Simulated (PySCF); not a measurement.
# C$_{5}$H$_{10}$N$_{2}$OSi: what the fields show

```xyz
19

C    -0.8933   -1.5825   -1.7379
N    -0.7470   -0.3577   -1.4658
Si   -1.0926    0.3590    0.0984
C    -2.3536    1.7083   -0.0921
O     0.3329    1.0648    0.6227
C     1.6344    0.7613    0.2371
C     2.2570   -0.3271    1.1170
C     1.6107   -1.6223    0.9501
N     1.0720   -2.6328    0.7814
H    -1.2470   -2.3501   -1.0178
H    -0.6526   -1.9653   -2.7485
H    -1.5419   -0.6628    1.0959
H    -2.5294    2.2128    0.8703
H    -3.3120    1.2953   -0.4434
H    -2.0065    2.4551   -0.8217
H     1.6802    0.4518   -0.8225
H     2.2499    1.6696    0.3461
H     2.1827   -0.0303    2.1752
H     3.3275   -0.4372    0.8786
```

Geometry: PBE0-D3(BJ)/def2-SVP.

All numbers below come from PySCF, PBE0/pcSseg-1, SCF density, gas phase, non-relativistic.

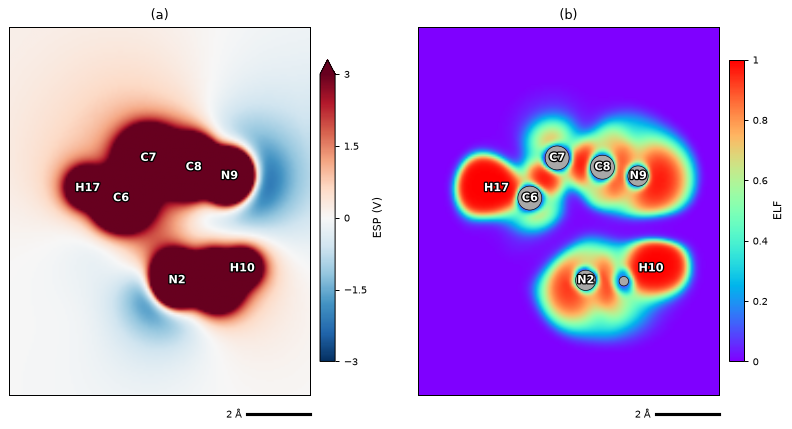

Figure 1. (a) electrostatic potential; (b) electron localisation function on the plane of atoms C6, C7 and C8. Grey discs cover the atomic cores in the ELF map.

Question: What does the map show?

Answer: The section cuts through N, C and H sites.
C–N (1.16 Å): the ELF peaks at about 0.85 between the atoms; a short, multiple covalent bond.
C–C (1.46 Å): the ELF peaks at about 0.95 between the atoms, as expected for localised, covalent bonding.
C–H (1.10 Å): the ELF climbs to about 1 towards the hydrogen, as it does in any bond to H: an ordinary covalent bond to hydrogen.
The ELF also peaks beside N2 and N9, away from the bonds: lone-pair regions.
In this plane, outside the dense part of the molecule, the potential is most negative (−2.1 V) near N9.

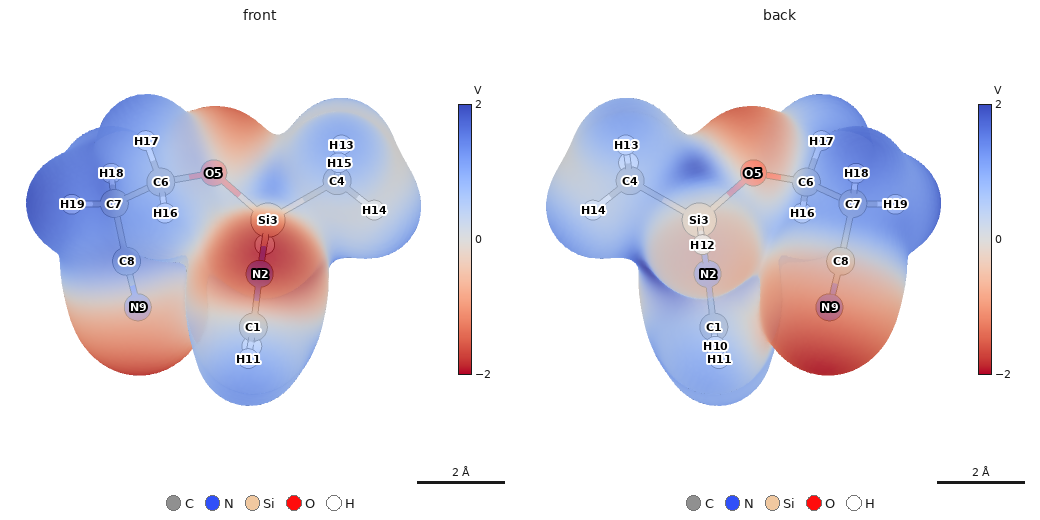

Figure 2. The electrostatic potential painted on the density surface at 0.004 e/bohr³, seen from the front and from behind; the colour scale runs from red (negative) to blue (positive).

Question: Which sites attract a positive test charge, and which a negative one?

Answer: A positive charge is drawn to the negative regions and a negative charge to the positive ones. The most negative region (about −1.9 V) lies over N2 and N9, the most positive (about +1.8 V) over Si3 and H19.

Question: What dipole moment does the calculation give?

Answer: Its dipole moment is 2.01 D.

Timing: the PBE0/pcSseg-1 NMR shielding run behind this (19 atoms in its input) took 2.3 min of wall time on one thread of Intel Xeon at 2.5 GHz, with a peak memory of 1.1 GiB. The host was shared with other jobs.
